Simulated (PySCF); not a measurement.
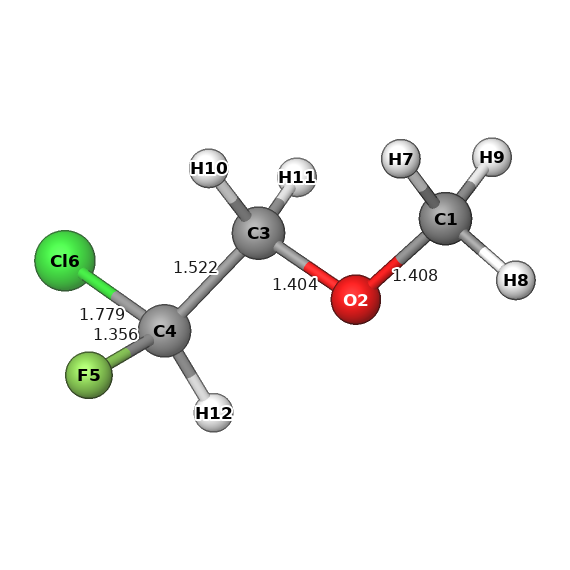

Bond lengths are marked in Å; every bond is drawn as one stick. Computed geometry: GFN2-xTB optimisation. No frequency run is at hand to confirm it as a minimum.

Which of the marked bonds are single, double, triple or aromatic?

C1–O2 single; O2–C3 single; C3–C4 single; C4–F5 single; C4–Cl6 single.

Write the SMILES.

COC[C@@H](F)Cl

Timing: the TDDFT CAM-B3LYP/def2-SVPD run behind this (12 atoms in its input) needed 32 s (wall time) on one thread (processor not recorded).
